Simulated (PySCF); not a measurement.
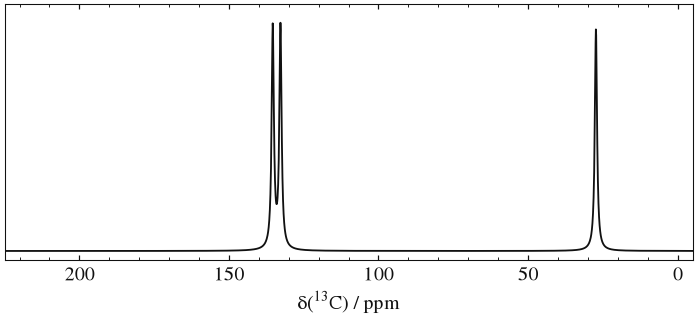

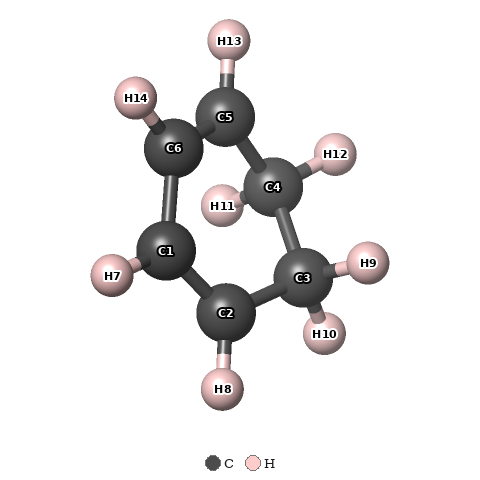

Spectrum and numbered structure of C₆H₈ (1,3-cyclohexadiene), SMILES C1=CCCC=C1. GIAO shifts, WP04/pcSseg-1 (IEF-PCM chloroform) with PySCF 2.14.0, at a PBE0-D3(BJ)/def2-SVP geometry (no frequency check), against TMS for ¹³C computed at the same level. fully decoupled, line heights follow the number of nuclei, widths are arbitrary (no quadrupolar broadening); values of one conformer, averaged over nuclei that symmetry, rotation about single bonds or ring flips exchange, these motions taken as fast.

### Assign the ¹³C signals to the numbered atoms.

```tsv
δ (ppm)	nuclei	atoms
135.3	2	C2, C5
132.8	2	C1, C6
27.3	2	C3, C4
```

Cost: the WP04/pcSseg-1 NMR shielding run behind this (14 atoms in its input) took 12 s (wall time) on one thread of Arm Neoverse V1, with a peak memory of 0.83 GiB. The host was shared with other jobs, which can slow a run.
